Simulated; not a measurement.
ZrNH$_{5}$ClO$_{3}$: geometry relaxation

The run: geometry relaxation of ZrNH$_{5}$ClO$_{3}$, multiplicity 2. Method and program: UKS PBE/def2-SVP.

The input holds or restrains some coordinates. It belongs to a series of runs on one base structure; here: pulled along the bonds that form and break, towards end A. Figures and captions count atoms from 1; the log counts them from 0 in places.

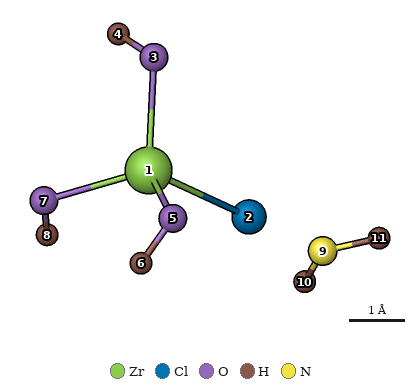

The input geometry (ball-and-stick view, seen at a tilt; atoms are numbered from 1 in the order of the input). Sticks mark near contacts. Bond lengths as drawn: Cl–Zr 2.77 Å, H–N 1.06 Å, H–O 1.01 Å and O–Zr 2.07 Å.

Input:
```yaml
crystal:
  periodic: [false, false, false]
  atoms:
    - { symbol: Zr, position_ang: [0.0, 0.0, 0.0] }
    - { symbol: Cl, position_ang: [0.0, 0.0, 2.77] }
    - { symbol: O, position_ang: [1.952, 0.0, -0.6893] }
    - { symbol: H, position_ang: [2.2684, -0.9521, -0.806] }
    - { symbol: O, position_ang: [-0.975, 1.6891, -0.6893] }
    - { symbol: H, position_ang: [-1.9328, 1.4584, -0.9117] }
    - { symbol: O, position_ang: [-0.975, -1.6891, -0.6893] }
    - { symbol: H, position_ang: [-1.4296, -2.1548, 0.0831] }
    - { symbol: "N", position_ang: [0.0, 0.0, 4.8] }
    - { symbol: H, position_ang: [-0.496, -0.7725, 5.33] }
    - { symbol: H, position_ang: [0.496, 0.7725, 5.33] }
magnetization:
  spin_polarized: true
  initial_magnetization: 1
basis:
  gaussian: { orbitals: def2-SVP }
hamiltonian:
  xc: pbe
relax:
  f_tol: 0.15
  max_steps: 25
  restrain:
    - { distance: [1, 8], at: 2.93, k: 30.0 }
    - { distance: [0, 1], at: 2.52, k: 30.0 }
```

Run on 4 threads of Arm Neoverse V2, 24 GiB of memory available, shared host.

Launched with:
```bash
dft run input.yaml --threads 4 --pin off --max-ram 5120MiB --backend cpu --events-out ev --progress --plain --runs-dir out
```

What the program printed:
```
The last accepted step is kept in [file] (removed where the run ends without a failure and the disk answers)
Engine: dft, aarch64-unknown-linux-gnu
Functional definition: PBE
  parameter kappa = 0.804
  parameter beta = 0.06672455060314922
  exchange = pbe_x(kappa = kappa, mu = beta*pi^2/3)
  correlation = pbe_c(beta = beta)
1364 factors; their error is unknown
mean field evaluation 1: about -21467.8558 eV, gradient 8.3e1 eV
mean field evaluation 2: about -20986.1385 eV, gradient 2.8e2 eV
mean field evaluation 4: about -21429.1756 eV, gradient 9.1e1 eV
mean field evaluation 8: about -21492.9637 eV, gradient 1.7e1 eV
mean field evaluation 16: about -21495.1151 eV, gradient 2.7e-2 eV
mean field evaluation 32: about -21479.2372 eV, gradient 3.9e1 eV
mean field evaluation 64: about -21490.3440 eV, gradient 1.0e1 eV
mean field -21495.06972137 eV, -789.9292423788 hartree, gradient 5.6e-6 eV, S^2 0.754988; 6 other end points of the search recorded, 0 dependent functions left out
the calculation of the forces begins
reference -21495.06980993 eV, -789.9292456334 hartree; 33, 32 occupied and 97, 98 virtual orbitals, 1364 factors
relax step   1: F+E_penalty+E_count = -21495.06972137 eV  Δ(F+E_penalty+E_count) = +0.000e0 eV  max|allowed force component| = 2.414e0 eV/Å  E_restraint = 13.08750000 eV  max|allowed force component, restraints' pulls added| = 3.663e1 eV/Å  Δτ_max = 0.0000 Å  (308 SCF iters, accepted)
  distance Cl 1 - N 8 = 2.0300 Å
  distance Zr 0 - Cl 1 = 2.7700 Å
these checks for a lower state are left out or cut short: starts, cluster_reference, orbital_swaps, neighbouring_geometries, increment
1364 factors; their error is unknown
mean field evaluation 96: about -21496.0740 eV, gradient 8.3e-6 eV
mean field -21496.07400095 eV, -789.9661489728 hartree, gradient 8.3e-6 eV, S^2 0.753484; 1 other end points of the search recorded, 0 dependent functions left out
[... from here on the field's lines of each further geometry are left out, up to the last ...]
relax step   2: F+E_penalty+E_count = -21496.07400095 eV  Δ(F+E_penalty+E_count) = -1.004e0 eV  max|allowed force component| = 3.681e0 eV/Å  E_restraint = 5.19283684 eV  max|allowed force component, restraints' pulls added| = 2.281e1 eV/Å  Δτ_max = 0.1906 Å  (90 SCF iters, accepted)
relax step   3: F+E_penalty+E_count = -21496.67477319 eV  Δ(F+E_penalty+E_count) = -6.008e-1 eV  max|allowed force component| = 2.823e0 eV/Å  E_restraint = 1.27712080 eV  max|allowed force component, restraints' pulls added| = 6.704e0 eV/Å  Δτ_max = 0.1949 Å  (43 SCF iters, accepted)
relax step   4: F+E_penalty+E_count = -21497.23413077 eV  Δ(F+E_penalty+E_count) = -5.594e-1 eV  max|allowed force component| = 1.788e0 eV/Å  E_restraint = 0.05759273 eV  max|allowed force component, restraints' pulls added| = 1.421e0 eV/Å  Δτ_max = 0.1974 Å  (41 SCF iters, accepted)
relax step   5: F+E_penalty+E_count = -21497.64607609 eV  Δ(F+E_penalty+E_count) = -4.119e-1 eV  max|allowed force component| = 1.471e0 eV/Å  E_restraint = 0.06437387 eV  max|allowed force component, restraints' pulls added| = 1.656e0 eV/Å  Δτ_max = 0.1955 Å  (39 SCF iters, accepted)
relax step   6: F+E_penalty+E_count = -21497.88222541 eV  Δ(F+E_penalty+E_count) = -2.361e-1 eV  max|allowed force component| = 1.065e0 eV/Å  E_restraint = 0.02070553 eV  max|allowed force component, restraints' pulls added| = 5.101e-1 eV/Å  Δτ_max = 0.2000 Å  (38 SCF iters, accepted)
relax step   7: F+E_penalty+E_count = -21497.95997615 eV  Δ(F+E_penalty+E_count) = -7.775e-2 eV  max|allowed force component| = 1.039e0 eV/Å  E_restraint = 0.01520692 eV  max|allowed force component, restraints' pulls added| = 2.504e-1 eV/Å  Δτ_max = 0.1095 Å  (39 SCF iters, accepted)
relax step   8: F+E_penalty+E_count = -21497.89490443 eV  Δ(F+E_penalty+E_count) = +6.507e-2 eV  max|allowed force component| = 2.089e0 eV/Å  E_restraint = 0.01997823 eV  max|allowed force component, restraints' pulls added| = 2.089e0 eV/Å  Δτ_max = 0.1957 Å  (39 SCF iters, rejected (line search))
relax step   9: F+E_penalty+E_count = -21498.00803608 eV  Δ(F+E_penalty+E_count) = -4.806e-2 eV  max|allowed force component| = 1.005e0 eV/Å  E_restraint = 0.01458739 eV  max|allowed force component, restraints' pulls added| = 1.214e-1 eV/Å  Δτ_max = 0.0978 Å  (33 SCF iters, accepted)
relax step  10: F+E_penalty+E_count = -21498.02093256 eV  Δ(F+E_penalty+E_count) = -1.290e-2 eV  max|allowed force component| = 1.012e0 eV/Å  E_restraint = 0.01123190 eV  max|allowed force component, restraints' pulls added| = 9.137e-1 eV/Å  Δτ_max = 0.0975 Å  (38 SCF iters, accepted)
relax step  11: F+E_penalty+E_count = -21498.04347157 eV  Δ(F+E_penalty+E_count) = -2.254e-2 eV  max|allowed force component| = 9.879e-1 eV/Å  E_restraint = 0.01356124 eV  max|allowed force component, restraints' pulls added| = 5.932e-1 eV/Å  Δτ_max = 0.0683 Å  (35 SCF iters, accepted)
relax step  12: F+E_penalty+E_count = -21498.05904867 eV  Δ(F+E_penalty+E_count) = -1.558e-2 eV  max|allowed force component| = 9.806e-1 eV/Å  E_restraint = 0.01330798 eV  max|allowed force component, restraints' pulls added| = 3.008e-1 eV/Å  Δτ_max = 0.0513 Å  (34 SCF iters, accepted)
relax step  13: F+E_penalty+E_count = -21498.06923548 eV  Δ(F+E_penalty+E_count) = -1.019e-2 eV  max|allowed force component| = 1.039e0 eV/Å  E_restraint = 0.01139820 eV  max|allowed force component, restraints' pulls added| = 5.441e-1 eV/Å  Δτ_max = 0.1950 Å  (38 SCF iters, accepted)
relax step  14: F+E_penalty+E_count = -21498.08476767 eV  Δ(F+E_penalty+E_count) = -1.553e-2 eV  max|allowed force component| = 1.010e0 eV/Å  E_restraint = 0.01008836 eV  max|allowed force component, restraints' pulls added| = 2.823e-1 eV/Å  Δτ_max = 0.0785 Å  (35 SCF iters, accepted)
the calculation of the forces begins
reference -21498.09768909 eV, -790.0405181401 hartree; 33, 32 occupied and 97, 98 virtual orbitals, 1364 factors
relax step  15: F+E_penalty+E_count = -21498.09760073 eV  Δ(F+E_penalty+E_count) = -1.283e-2 eV  max|allowed force component| = 9.784e-1 eV/Å  E_restraint = 0.01115472 eV  max|allowed force component, restraints' pulls added| = 1.261e-1 eV/Å  Δτ_max = 0.0976 Å  (32 SCF iters, accepted)
  distance Cl 1 - N 8 = 2.9373 Å
  distance Zr 0 - Cl 1 = 2.4937 Å
1364 factors; their error is unknown
mean field evaluation 224: about -21498.0976 eV, gradient 2.5e-4 eV
```

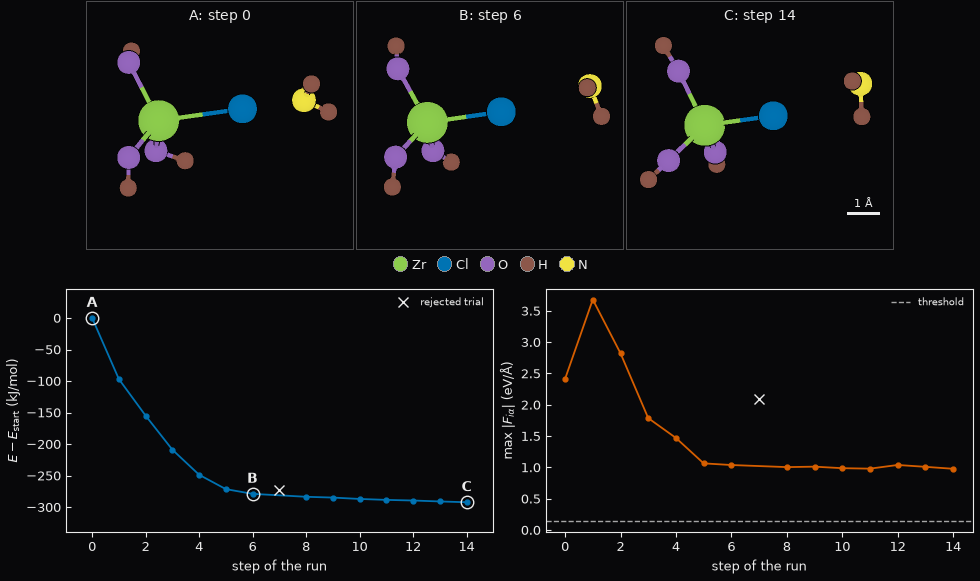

Frames of the restrained relaxation (ball-and-stick view, seen at a tilt) above the curves, on which the letters mark them (the first geometry is step 0 here and step 1 in the log).

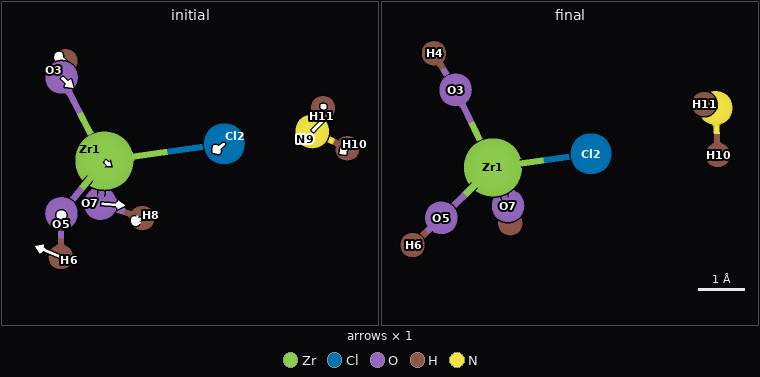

Before (left) and after (right) the restrained relaxation, at one scale (ball-and-stick view, seen at a tilt). The white arrows give the displacements, at true length. The largest move after the best rigid fit is that of N9, 0.80 Å. By element the largest moves are N 0.80 Å, H 0.75 Å, O 0.62 Å, Cl 0.57 Å, Zr 0.24 Å. Among the contacts that change: Zr1–Cl2 2.770 → 2.494 Å, Zr1–O3 2.070 → 1.920 Å, O3–H4 1.010 → 0.967 Å, N9–H10 1.060 → 1.043 Å. Among the angles that change: Zr1–O3–H4 109.5° → 172.4°, Zr1–O5–H6 109.5° → 171.4°, H10–N9–H11 120.0° → 99.5°. The energy falls by 292.1 kJ/mol in 14 geometry steps. Largest force component: 2.4 eV/Å at the start, 0.98 eV/Å at the end. The line search rejected the trial step at point 7 (counted from 0) and went back. (Atoms are counted from 1 in the order of the input.)

```
mean field -21498.09760073 eV, -790.0405148930 hartree, gradient 2.1e-5 eV, S^2 0.752455; 1 other end points of the search recorded, 0 dependent functions left out
the calculation of the forces begins
reference -21498.09768909 eV, -790.0405181401 hartree; 33, 32 occupied and 97, 98 virtual orbitals, 1364 factors
Total energy: -21498.09768909 eV, -790.0405181401 hartree
Atom 0 at    -0.173952    -0.075866     0.151891 Å, force     0.019536     0.236829     0.892017 eV/Å
Atom 1 at    -0.165483     0.513459     2.574967 Å, force    -0.041827    -0.139783    -0.978449 eV/Å
Atom 2 at     1.632760    -0.235109    -0.476745 Å, force     0.011818    -0.013862    -0.016975 eV/Å
Atom 3 at     2.495385    -0.390323    -0.885059 Å, force    -0.025258     0.013701     0.013410 eV/Å
Atom 4 at    -1.082306     1.316259    -0.810503 Å, force     0.016224    -0.044272     0.014944 eV/Å
Atom 5 at    -1.573144     1.912887    -1.389667 Å, force    -0.007280     0.025628    -0.027018 eV/Å
Atom 6 at    -1.100832    -1.738522    -0.083379 Å, force     0.012156     0.024393    -0.003215 eV/Å
Atom 7 at    -1.510904    -2.580496    -0.318173 Å, force    -0.020073    -0.042087    -0.006820 eV/Å
Atom 8 at     0.425913    -0.460567     5.282230 Å, force     0.091497    -0.058414     0.123068 eV/Å
Atom 9 at    -0.610835    -0.484242     5.166392 Å, force    -0.070690    -0.008927    -0.006323 eV/Å
Atom 10 at     0.571399     0.574021     5.315546 Å, force     0.013898     0.006795    -0.004639 eV/Å
Dipole moment:    -0.264350     0.017241    -1.057986 e Å
```

Trajectory as extended XYZ (Å, eV, eV/Å), 10 of the 15 frames kept, from step=1 to step=15:
```
11
Properties=species:S:1:pos:R:3:forces:R:3 step=1 energy=-21495.06972
Zr    0.0000    0.0000    0.0000    0.0625   0.3242  -0.9157
Cl    0.0000    0.0000    2.7700   -0.0226  -0.0415  -2.1262
O     1.9520    0.0000   -0.6893   -1.7126  -1.3744   0.7359
H     2.2684   -0.9521   -0.8060   -0.2248   1.2986   0.0439
O    -0.9750    1.6891   -0.6893   -0.2999  -2.2700   0.5099
H    -1.9328    1.4584   -0.9117    1.2062   0.5135   0.1976
O    -0.9750   -1.6891   -0.6893    0.4669   1.2611   2.1075
H    -1.4296   -2.1548    0.0831    0.4429   0.3663  -1.0994
N     0.0000    0.0000    4.8000    0.7380  -0.5144   2.4135
H    -0.4960   -0.7725    5.3300    0.3142   1.2260  -0.9235
H     0.4960    0.7725    5.3300   -0.9708  -0.7894  -0.9435
11
Properties=species:S:1:pos:R:3:forces:R:3 step=3 energy=-21496.67477
Zr    0.0037    0.0045   -0.0368    0.0699   0.0980  -0.4590
Cl   -0.0054    0.0005    2.3846   -0.0601  -0.0508  -1.4215
O     1.9149   -0.0198   -0.6762   -0.9995  -0.6121   0.2616
H     2.2671   -0.9341   -0.8057    0.0295   0.5451  -0.0021
O    -0.9735    1.6467   -0.6783   -0.0076  -1.1903   0.1926
H    -1.9171    1.4673   -0.9098    0.4352   0.3252   0.0544
O    -0.9622   -1.6596   -0.6544    0.3476   0.8366   1.0497
H    -1.4238   -2.1514    0.0677    0.1618   0.0696  -0.5272
N     0.0214   -0.0140    5.0398    0.4983  -0.3302  -2.8231
H    -0.5101   -0.7754    5.3987   -0.5846  -0.3841   1.8509
H     0.4929    0.7867    5.3979    0.1096   0.6931   1.8238
11
Properties=species:S:1:pos:R:3:forces:R:3 step=4 energy=-21497.23413
Zr    0.0013    0.0033   -0.1781   -0.0109  -0.0215   1.2444
Cl   -0.0332   -0.0144    2.2922   -0.0358  -0.0112  -1.2465
O     1.8795   -0.0354   -0.7523   -0.0784  -0.4792  -0.1119
H     2.3082   -0.9189   -0.8181    0.0501   0.4288  -0.0414
O    -0.9639    1.6115   -0.7599   -0.3913  -0.3143  -0.2011
H    -1.9299    1.5156   -0.9234    0.3526   0.2857   0.0131
O    -0.9585   -1.6426   -0.6614    0.0427   0.1985   0.3975
H    -1.4177   -2.1601    0.0323    0.0304  -0.0576  -0.3125
N     0.1395   -0.0898    5.1787    1.3542  -0.9237  -1.7878
H    -0.5585   -0.7356    5.5664   -0.3759   0.8853   1.0237
H     0.4412    0.8179    5.5511   -0.9377   0.0093   1.0224
11
Properties=species:S:1:pos:R:3:forces:R:3 step=6 energy=-21497.88223
Zr   -0.0349   -0.0191   -0.0906    0.0807   0.1260   0.6777
Cl   -0.0450    0.0353    2.3931   -0.0326   0.0303  -1.0648
O     1.7748   -0.0736   -0.8243   -0.3393   0.1267   0.1805
H     2.4085   -0.8036   -0.8684    0.2373  -0.1427  -0.0889
O    -0.9428    1.5245   -0.8731    0.1961  -0.2065   0.1905
H    -1.8892    1.7189   -0.9466   -0.1707   0.1189  -0.1009
O    -0.9851   -1.6443   -0.5626    0.1152   0.2181   0.1648
H    -1.4212   -2.3602   -0.0799   -0.1306  -0.2362  -0.0435
N     0.3375   -0.2497    5.2943    0.3676  -0.5398   0.0439
H    -0.6294   -0.5334    5.5546   -0.2092   0.0669  -0.0054
H     0.3348    0.7568    5.5309   -0.1146   0.4384   0.0460
11
Properties=species:S:1:pos:R:3:forces:R:3 step=7 energy=-21497.95998
Zr   -0.0498   -0.0303   -0.0590   -0.0318   0.0186   0.9637
Cl   -0.0399    0.1198    2.4254   -0.0279   0.0030  -1.0385
O     1.7539   -0.0919   -0.7706    0.0396  -0.0551   0.0251
H     2.4579   -0.7490   -0.8977    0.0205   0.0542  -0.0386
O    -0.9539    1.4999   -0.8405   -0.0519  -0.0077   0.0243
H    -1.8671    1.7823   -1.0116    0.0254   0.0457  -0.0476
O    -1.0010   -1.6611   -0.4556    0.0587   0.1194   0.1233
H    -1.4588   -2.4472   -0.1284   -0.0742  -0.1409  -0.0801
N     0.3622   -0.2884    5.3058    0.1113  -0.2793   0.1762
H    -0.6436   -0.5183    5.4716   -0.0614   0.0029  -0.0676
H     0.3481    0.7356    5.4882   -0.0083   0.2392  -0.0402
11
Properties=species:S:1:pos:R:3:forces:R:3 step=9 energy=-21498.00804
Zr   -0.0623   -0.0438   -0.0108    0.0084   0.0591   0.9320
Cl   -0.0124    0.1769    2.4685   -0.0458  -0.0277  -1.0051
O     1.7352   -0.1049   -0.7280    0.0218  -0.0545   0.0085
H     2.4748   -0.6997   -0.9298    0.0035   0.0510  -0.0169
O    -0.9686    1.4747   -0.8034   -0.0569  -0.0166   0.0071
H    -1.8436    1.8074   -1.0582    0.0398   0.0295  -0.0235
O    -1.0084   -1.6757   -0.3832    0.0105   0.0396   0.1214
H    -1.4826   -2.5001   -0.2072   -0.0169  -0.0435  -0.0892
N     0.3608   -0.3206    5.3388    0.0024  -0.1378   0.1879
H    -0.6713   -0.4820    5.4124    0.0270   0.0127  -0.0659
H     0.3864    0.7192    5.4284    0.0063   0.0881  -0.0563
11
Properties=species:S:1:pos:R:3:forces:R:3 step=10 energy=-21498.02093
Zr   -0.0716   -0.0533    0.0466    0.0351   0.1385   0.8687
Cl   -0.0034    0.2087    2.5251   -0.0433  -0.0365  -1.0124
O     1.7146   -0.1220   -0.6893    0.3499  -0.2844  -0.0896
H     2.4910   -0.6551   -0.9532   -0.3503   0.2782   0.1103
O    -0.9821    1.4479   -0.7672   -0.4001   0.1349  -0.1081
H    -1.8192    1.8372   -1.0894    0.4034  -0.1556   0.1292
O    -1.0150   -1.6828   -0.3040   -0.5193  -0.9137   0.0840
H    -1.4980   -2.5441   -0.2844    0.4949   0.8725  -0.0759
N     0.3647   -0.3438    5.3848   -0.4591   0.3223   0.1037
H    -0.6870   -0.4512    5.3235    0.4317  -0.0178  -0.0050
H     0.4139    0.7100    5.3352    0.0573  -0.3383  -0.0049
11
Properties=species:S:1:pos:R:3:forces:R:3 step=12 energy=-21498.05905
Zr   -0.0900   -0.0462    0.0828    0.0040   0.0781   0.8431
Cl   -0.0380    0.3099    2.5469   -0.0345  -0.0584  -0.9806
O     1.6909   -0.1723   -0.6381   -0.1632   0.1249   0.1070
H     2.4936   -0.6105   -0.9385    0.2245  -0.0849  -0.1030
O    -1.0213    1.4070   -0.7761    0.1750  -0.0998   0.1230
H    -1.7842    1.8593   -1.1502   -0.1779   0.1444  -0.1332
O    -1.0173   -1.6880   -0.2394   -0.1902  -0.3008   0.0561
H    -1.4797   -2.5407   -0.3004    0.1333   0.2380  -0.0260
N     0.3654   -0.3800    5.3678   -0.1446   0.1117   0.1112
H    -0.6760   -0.4506    5.2528    0.1441  -0.0223   0.0021
H     0.4645    0.6637    5.3197    0.0295  -0.1310   0.0002
11
Properties=species:S:1:pos:R:3:forces:R:3 step=13 energy=-21498.06923
Zr   -0.1423   -0.0782    0.1025    0.1037   0.3974   1.0392
Cl   -0.0869    0.4985    2.5376   -0.0656  -0.1818  -1.0365
O     1.6607   -0.2060   -0.5460    0.5170  -0.2071  -0.2217
H     2.5349   -0.4694   -0.8967   -0.5171   0.1767   0.1942
O    -1.0530    1.3438   -0.8165   -0.4938   0.3655  -0.3421
H    -1.6889    1.9215   -1.2893    0.4794  -0.4076   0.3132
O    -1.0705   -1.7384   -0.1157   -0.0319  -0.0365  -0.0132
H    -1.5167   -2.5777   -0.2839   -0.0238  -0.0551  -0.0156
N     0.3897   -0.4495    5.2920    0.0907   0.0045   0.1310
H    -0.6514   -0.4805    5.2187   -0.0539   0.0080  -0.0286
H     0.5324    0.5874    5.3248   -0.0047  -0.0640  -0.0198
11
Properties=species:S:1:pos:R:3:forces:R:3 step=15 energy=-21498.09760
Zr   -0.1740   -0.0759    0.1519    0.0195   0.2368   0.8920
Cl   -0.1655    0.5135    2.5750   -0.0418  -0.1398  -0.9784
O     1.6328   -0.2351   -0.4767    0.0118  -0.0139  -0.0170
H     2.4954   -0.3903   -0.8851   -0.0253   0.0137   0.0134
O    -1.0823    1.3163   -0.8105    0.0162  -0.0443   0.0149
H    -1.5731    1.9129   -1.3897   -0.0073   0.0256  -0.0270
O    -1.1008   -1.7385   -0.0834    0.0122   0.0244  -0.0032
H    -1.5109   -2.5805   -0.3182   -0.0201  -0.0421  -0.0068
N     0.4259   -0.4606    5.2822    0.0915  -0.0584   0.1231
H    -0.6108   -0.4842    5.1664   -0.0707  -0.0089  -0.0063
H     0.5714    0.5740    5.3155    0.0139   0.0068  -0.0046
```

Results in brief:

| quantity | value |
| --- | --- |
| outcome | converged under the restraints of the input |
| total energy | −21498.0977 eV |
| mean-field energy | −21498.0977 eV |
| ⟨S²⟩ | 0.752 |
| largest force (length of the vector) at the end, held atoms and coordinates included | 0.989 eV/Å |
| wall time | 67 s (CPU time 4.3 min) |
| peak memory | 0.37 GiB |
